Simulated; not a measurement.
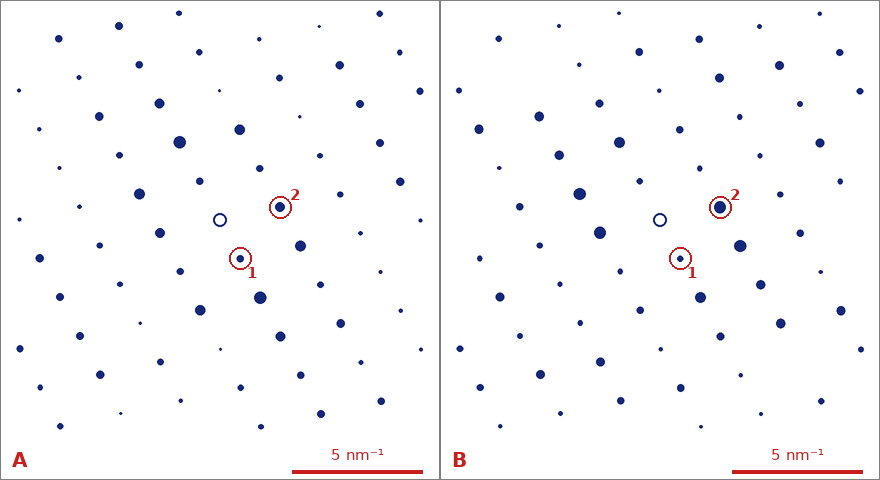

Kinematic electron diffraction patterns (120 kV, B = 0.5 Å², same scale) along [100] of the run's own cell, for the start and the end of one relaxation of Rb2Sb2F with the program, DFT, PAW plane waves, r2scan. k mesh 6×6×6. The start is a generated model structure, and the relaxation ends in the nearest stationary point of its symmetry, not necessarily the ground state. Spot 1 is 0 0 -1 and spot 2 is 0 1 0 in both.

Start structure:

```
F Rb Sb
1.0
    -2.34248    3.74975    4.82876
     4.68497    0.00000    0.00000
     2.34248    3.74975   -4.82876
F Rb Sb
1 2 2
Cartesian
  0.0000 0.0000 0.0000
  0.0000 3.7497 2.1267
  4.6850 3.7497 -2.1267
  2.3425 5.2616 0.0000
  2.3425 2.2378 0.0000
```

Question: Which pattern belongs to the start structure, and which to the relaxed one?

Answer: A is the start: its cell gives d(1) = 5.923 Å, d(2) = 4.215 Å and an angle of 74.5°. The spot positions hardly differ, so the intensities decide: those computed from the start structure match A, and B is the relaxed structure.

Question: Name reflections whose intensity changes strongly on relaxation.

Answer: 0 2 4 goes from 0.55 to 14 % of the strongest spot; 0 0 4 goes from 14 to 0.89 % of the strongest spot; 0 2 -1 goes from 1.1 to 13 % of the strongest spot.

Question: What did the relaxation do to the structure and the energy?

Answer: The cell was held fixed; with the mean shift removed, the atoms moved by up to 0.55 Å relative to the cell; the space group stayed Immm (No. 71); the free energy fell by 250 meV an atom.

Time and hardware: the run behind this (5 atoms in its input) took 2.5 min on 2 threads of Arm Neoverse V2. Launch command: `dft run input.yaml --threads 2 --pin off --max-ram 3584MiB --backend cpu --events-out ev --progress --plain --runs-dir out`. The host was shared, and the program was a development build.
